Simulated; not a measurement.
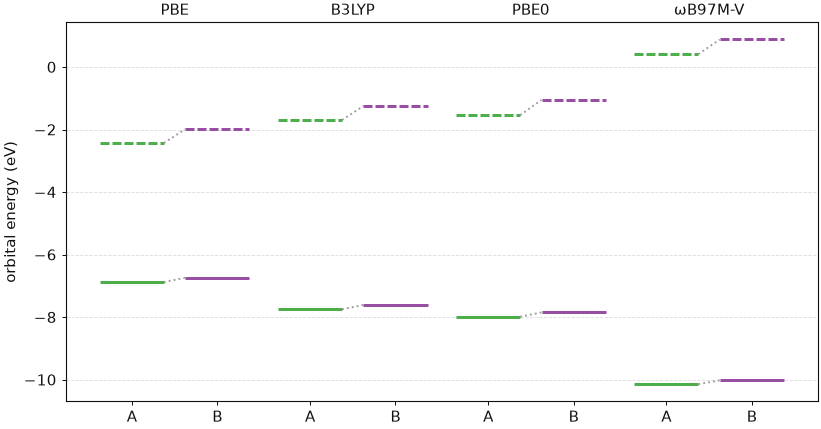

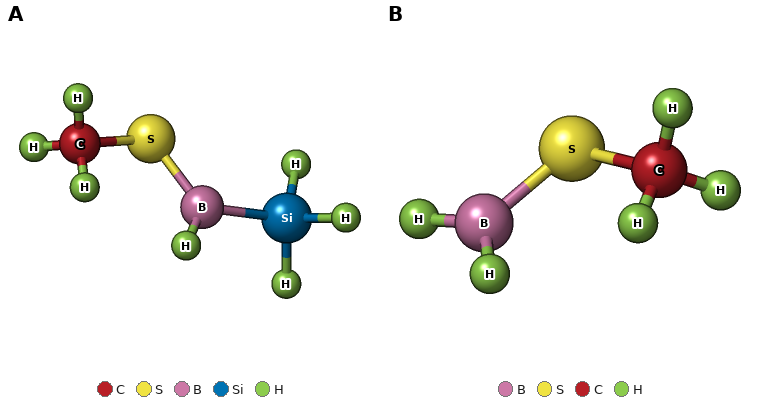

One change: A, CH₇BSSi (SMILES CSB[SiH3]), becomes B, CH₅BS (SMILES BSC). SiH₃ on B is replaced by H. HOMO (solid) and LUMO (dashed) computed in def2-TZVPP at PBE0-D4/def2-TZVP geometries, both minima by their frequencies, gas phase. Empty levels above zero depend strongly on the basis.

> What does the change do to HOMO and LUMO?

PBE: the HOMO rises by 0.14 eV, the LUMO rises by 0.44 eV, and the separation goes from 4.45 to 4.75 eV. B3LYP: the HOMO rises by 0.14 eV, the LUMO rises by 0.45 eV, and the separation goes from 6.05 to 6.36 eV. PBE0: the HOMO rises by 0.14 eV, the LUMO rises by 0.49 eV, and the separation goes from 6.45 to 6.80 eV. ωB97M-V: the HOMO rises by 0.13 eV, the LUMO rises by 0.47 eV, and the separation goes from 10.56 to 10.90 eV.

> Do the functionals agree on the effect?

They agree on the direction for both levels; the HOMO shift lies between 0.13 and 0.14 eV and the LUMO shift between 0.44 and 0.49 eV, while the separations themselves differ by up to 6.1 eV between functionals.

Caveats: one conformer of each flexible molecule.
